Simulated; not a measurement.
## Single-point calculation of LaC$_{2}$

- system: LaC$_{2}$ (I4/mmm, 3 atoms in the cell)
- method: DFT PBEsol, scalar-relativistic, plane waves, PAW, no spin polarisation

The structure was built on a prototype by a generator; it need not be a known phase. Figures and captions count atoms from 1; the log counts them from 0 in places.

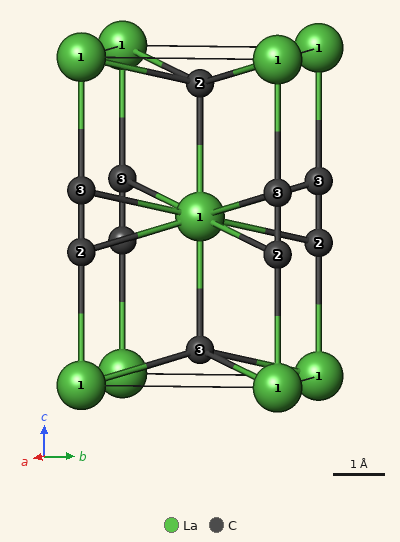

Figure 1. The structure (ball-and-stick view of the cell 2 times as large as that of the calculation, set on its symmetry axes, seen at an oblique angle; atoms are numbered from 1 in the order of the input). Near neighbours in the crystal (not all of them lie inside the picture): La has 10 C at 2.64 to 2.86 Å; C has 1 C at 1.22 Å and 5 La at 2.64 to 2.86 Å.

## Input file
```yaml
crystal:
  lattice:
    - [-1.9791042372, 1.9791042372, 3.245934456]
    - [1.9791042372, -1.9791042372, 3.245934456]
    - [1.9791042372, 1.9791042372, -3.245934456]
  atoms:
    - { symbol: La, position: [0.0, 0.0, 0.0] }
    - { symbol: C, position: [0.406, 0.406, 0.0] }
    - { symbol: C, position: [0.594, 0.594, 0.0] }
basis:
  ecutwfc: 420
kpoints:
  mp_grid: { grid: [6, 6, 6] }
hamiltonian:
  xc: pbesol
scf:
  occupations: { method: gaussian, width: 0.1 }
output:
  forces: true
  stress: true
  eigenvalues: true
```

Run as:
```bash
dft run input.yaml --threads 4 --pin off --max-ram 10240MiB --backend cpu --events-out ev --progress --plain --runs-dir out
```

## Log
```
Engine: dft, aarch64-unknown-linux-gnu
Pseudopotentials: kind: paw
Pseudopotential: La, paw, valence charge 11, recommended cutoff 420 eV (normal), La.paw
Pseudopotential: C, paw, valence charge 4, recommended cutoff 420 eV (normal), C.paw
Functional definition: PBEsol
  exchange = pbesol_x
  correlation = pbesol_c
Crystal: 3 atoms, lattice volume = 50.855 Å³
Basis set: ecut = 420 eV, 991 PW (Γ), exchange–correlation on 60×60×60 points (8 copies of the dense FFT grid, shifted against one another)
Bands: 14, of which v1, the nominal top of the filled ones, is band 10 counted from 1 (9 counted from 0)
Symmetry: 16 space group operations
Space group: I4/mmm (ITA 139), of the structure as read, at distance tolerance 3.7e-5 Å
k-points: 30 of 216
Non-local potential: La, projectors of the file, l = 0: 3, l = 1: 2, l = 2: 2, l = 3: 3
Non-local potential: C, projectors of the file, l = 0: 2, l = 1: 2, l = 2: 1
PAW form: soft (Blöchl's): semilocal exchange-correlation on the pseudo side does not see the compensation charge
PAW frozen core: La, regenerated for the run's functional, and the local potential with it (the file was generated under x = pbe(κ = 0.804, μ = 0.2195149727645171), c = pbe(β = 0.06672455060314922))
PAW frozen core: C, regenerated for the run's functional, and the local potential with it (the file was generated under x = pbe(κ = 0.804, μ = 0.2195149727645171), c = pbe(β = 0.06672455060314922))
PAW one-centre angular grid: La, 590 points (default); XC on 64 Gauss nodes
PAW one-centre angular grid: C, 110 points (default); XC on 64 Gauss nodes
Initial density: superposition of atomic densities (neutral atoms: chi_scale 0, normalization atom), corrected by the library's trained network
Initial wavefunctions: pseudopotential atomic-orbital guess
Functional: x = pbesol(κ = 0.804, μ = 0.12345679012345678), c = pbesol(β = 0.046)
SCF iter   1: F=—  HF=-6654.812033 eV  |F-HF|=—  |Δ(HF+E_count)|=         —  Δρ=5.29e-3  dr2=1.65e-2  ethr=1.77e-3  ⟨swp⟩=4.1  Hψ=1979  notcnv=0
preconditioner: auto → Kerker (q_TF=auto, 2.315 Å⁻¹)  [metal: Δε(μ)=0.013 eV  Ē_g=11.365 eV  σ=0.100 eV  W_gap=0.07  n_scr=14 (ndim 8)  ℏωp=21.5 eV  f_vac=0.000  D(μ)=1.93/eV (n_scr^D=14)]
SCF iter   2: F=—  HF=-6654.808873 eV  |F-HF|=—  |Δ(HF+E_count)|=   3.16e-3  Δρ=2.37e-3  dr2=3.48e-3  ethr=8.70e-5  ⟨swp⟩=2.4  Hψ=871  notcnv=0
SCF iter   3: F=—  HF=-6654.808625 eV  |F-HF|=—  |Δ(HF+E_count)|=   2.48e-4  Δρ=6.31e-4  dr2=2.88e-4  ethr=1.83e-5  ⟨swp⟩=2.0  Hψ=561  notcnv=0
SCF iter   4: F=—  HF=-6654.808616 eV  |F-HF|=—  |Δ(HF+E_count)|=   8.89e-6  Δρ=1.47e-4  dr2=1.24e-5  ethr=1.52e-6  ⟨swp⟩=2.4  Hψ=677  notcnv=0
SCF iter   5: F=—  HF=-6654.808618 eV  |F-HF|=—  |Δ(HF+E_count)|=   1.63e-6  Δρ=3.37e-5  dr2=4.70e-7  ethr=6.52e-8  ⟨swp⟩=2.4  Hψ=680  notcnv=0
SCF iter   6: F=-6654.808618 eV  HF=-6654.808618 eV  |F-HF|=2.36e-11  |Δ(HF+E_count)|=   2.73e-7  Δρ=4.97e-6  dr2=1.33e-8  ethr=5.26e-10  ⟨swp⟩=7.1  Hψ=2188  notcnv=0
SCF 1 converged in 6 iterations: F = -6654.808618 eV  dr2 = 1.33e-8
  greatest PAW one-centre occupation: 0.972 electrons in one spin orbital (limit 2), on the La atom at site 0 (counted from 0), in its partial waves of l = 0
```

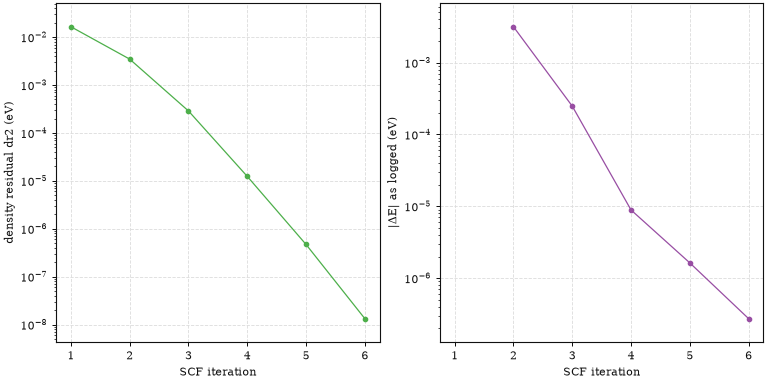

Figure 2. Convergence of the self-consistent field: density residual dr2 and size of the energy change against the SCF iteration. The residual falls at every step.

```
SCF converged after 6 iterations
Free energy (F): -6654.808618 eV
Harris-Foulkes:  -6654.808618 eV  (|F-HF|=2.36e-11)
Internal energy: -6654.799079 eV  (E = F + TS)
E sigma→0 (E₀):  -6654.803849 eV
Entropy (-TS):   -0.009539 eV (-3.180 meV/atom)
Fermi energy:    10.464873 eV
--- Per-component energies (eV) ---
  E_band       = -31.051400
  E_kinetic    = 368.154879
  E_local      = -528.280864  (includes V_loc(G=0)·N_el)
  E_nonlocal   = 154.668082
  E_hartree    = 158.939083
  E_xc         = -232.821048
  E_vxc        = -264.541194  (∫ρ·V_xc dr)
  E_paw        = -5519.685516  (= ΣΔE_a)
  E_vpaw       = -78.928471  (= ΣTr[D̂ρ^β])
  E_aug_tail   = 0.000013  (compensation charges beyond the density's cutoff)
  E_ewald      = -1055.985418
  E_core_change = 0.211710  (= ΣΔE_core)
  E_smearing   = -0.009539  (= −TS)
  E_closure    = 0.000000  (closes the sum)
  Σ components = -6654.808618   (vs F -6654.808618, Δ=0.00e0)
--- Forces (eV/Å), atoms counted from 1 ---
  atom   1  La    -0.00000000     0.00000000     0.00000000
  atom   2  C      0.00000000     0.00000000    -5.53161058
  atom   3  C     -0.00000000     0.00000000     5.53161058
  max |Σ_I F_I| component: 2.78e-17 eV/Å
--- Stress (GPa, compression-positive) ---
       -3.393197       0.000000       0.000000
        0.000000      -3.393197       0.000000
       -0.000000      -0.000000      19.963446
  P = ⅓ Tr σ = 4.3924 GPa (43.924 kbar)
--- Band table (eV; the first three rows and the last of 30) ---
  k-point 0: bands = ["-22.1485", "-5.6698", "-5.6698", "-5.5260", "-4.7996", "5.4699", "5.6453", "6.7810", "6.7810", "10.3672", "10.3672", "10.8874", "12.1718", "12.7850"]
  k-point 1: bands = ["-22.1191", "-6.3347", "-5.7835", "-5.5830", "-4.0650", "5.3355", "5.4813", "6.1592", "6.7114", "9.5762", "11.3562", "11.7173", "12.5132", "12.6379"]
  k-point 2: bands = ["-22.0610", "-6.5877", "-6.0035", "-5.6991", "-4.1780", "5.4410", "5.6140", "6.4732", "6.7801", "8.5823", "12.3905", "12.4209", "12.4924", "12.5934"]
  k-point 29: bands = ["-22.0832", "-6.2554", "-5.8411", "-5.8411", "-4.7323", "5.1689", "6.6362", "6.6362", "7.4569", "9.5470", "12.5766", "12.5881", "12.6315", "12.6315"]
```

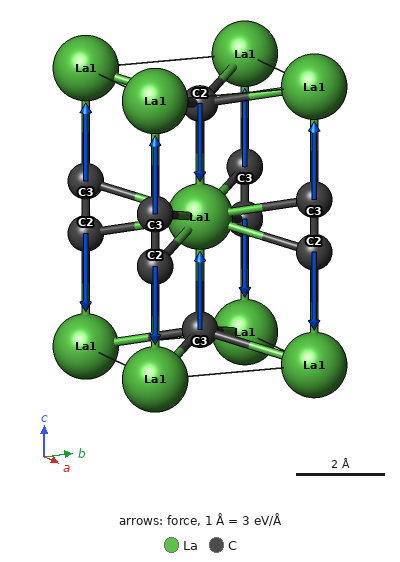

Figure 3. Forces on the atoms as blue arrows (ball-and-stick view of the cell 2 times as large as that of the calculation, set on its symmetry axes, seen slightly off an axis; atoms are numbered from 1 in the order of the input). The largest act on C2, C3 (5.53 eV/Å). The geometry is not a stationary point of this energy.

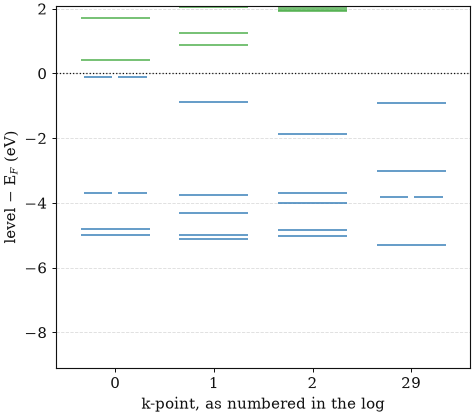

Figure 4. Kohn–Sham levels near the Fermi level (dotted) at the few k-points that the log prints; levels within 0.02 eV of each other stand side by side. The system is metallic on the full mesh.

## Results in brief

| quantity | value |
| --- | --- |
| outcome | converged |
| space group (tolerance 0.01 Å) | I4/mmm (139) |
| electrons treated | 19 |
| free energy | −6654.8086 eV |
| Fermi energy | 10.465 eV |
| gap on the k-point mesh | none (metallic) |
| pressure | 4.39 GPa |
| largest force (length of the vector) | 5.532 eV/Å |
| hardware | 4 threads of Arm Neoverse V1, 24 GiB of memory available, shared host |
| wall time | 0.66 s (CPU time 1.9 s) |
| peak memory | 0.34 GiB |
